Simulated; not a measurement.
# Structure of PbO

PbO, cubic, space group F4̄3m (No. 216), with a = 5.663 Å. Cell and atoms were relaxed with PBE.

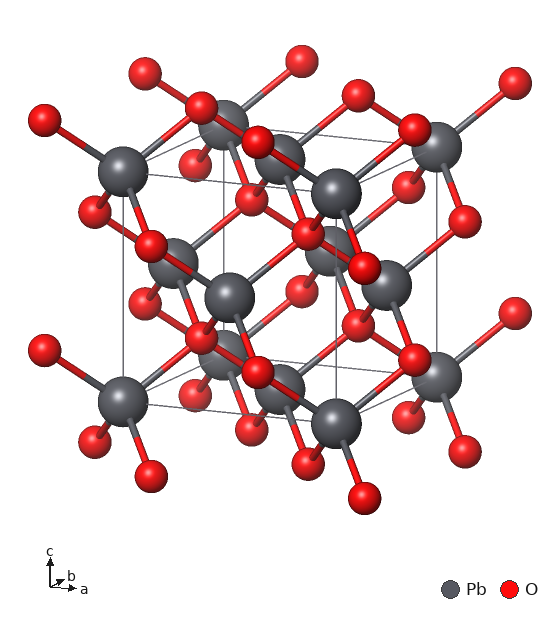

Thin lines mark the conventional cell. Atoms beyond the cell are drawn where they complete the neighbours of those inside.

## Read from the plot

1. By how many O atoms is Pb surrounded, and in which shape?
2. And seen from O: to which atoms is it bound?
3. Which formula do these two numbers give?

## Answers

1. Four O, at the corners of a regular tetrahedron, 2.45 Å away.
2. To four Pb.
3. Each Pb has 4 bonds to O and each O has 4 to Pb, so there is 4/4 = 1 O for each Pb: PbO.

The structure was constructed for the calculation and doesn't come from an experiment.

Cost of the run (cell relaxation, PBE, PbO, 2 atoms, k-mesh 12×12×12, cutoff 420 eV): 2.4 s of wall time on 4 threads of Arm Neoverse V2, shared host.
